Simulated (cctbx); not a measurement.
# Bonding in the diffraction of GaP

GaP in the cubic space group F4̄3m, with a = 5.541 Å. Static structure factors of the conventional cell, from a PBE density from GPAW (a 450 eV cutoff and 6 × 6 × 6 k-points), are set against those of free spherical atoms at the same places. The geometry is the one relaxed with PBE.

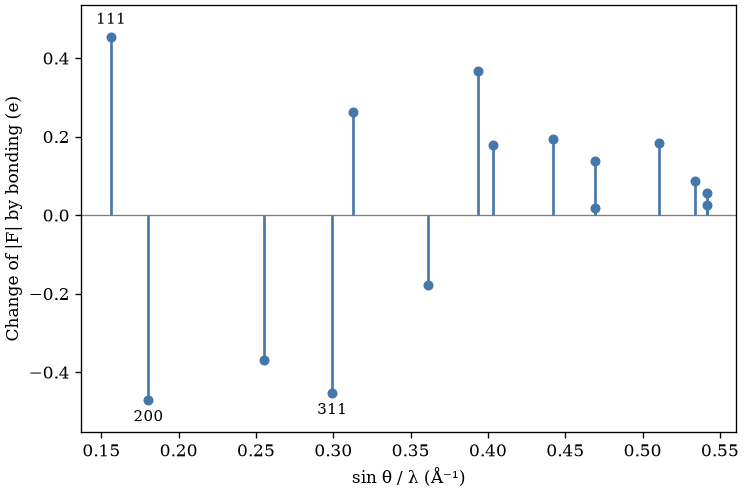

Among the reflections shown the largest change is on 200: |F| goes from 59.24 to 58.77 e, a change of −0.8 %.

| reflection | d (Å) | free atoms (e) | crystal (e) | change (e) |
| --- | --- | --- | --- | --- |
| 111 | 3.199 | 115.68 | 116.14 | 0.453 |
| 200 | 2.771 | 59.24 | 58.77 | −0.470 |
| 220 | 1.959 | 128.72 | 128.35 | −0.369 |
| 311 | 1.671 | 92.31 | 91.86 | −0.452 |
| 222 | 1.599 | 50.09 | 50.36 | 0.263 |
| 400 | 1.385 | 109.25 | 109.07 | −0.179 |
| 331 | 1.271 | 79.62 | 79.99 | 0.367 |
| 420 | 1.239 | 42.35 | 42.53 | 0.178 |

Unless a measurement is named, the values are calculated.

Wall times in the study that this comes from, which may hold more runs than are used here (GaP), on shared hosts:

| program | run | level | atoms | k-mesh | cutoff | hardware | wall time |
| --- | --- | --- | --- | --- | --- | --- | --- |
| GPAW | SCF and density | PBE | 2 | 6×6×6 | 450 eV | 4 MPI ranks of Intel Xeon Platinum 8488C (Sapphire Rapids) | 4.3 s |
| cctbx | structure factors | – | – | – | – | 1 thread of Intel Xeon Platinum 8488C (Sapphire Rapids) | 0.25 s |

Each time is that of one step. Some steps read the files of earlier runs, which need not all be listed here.
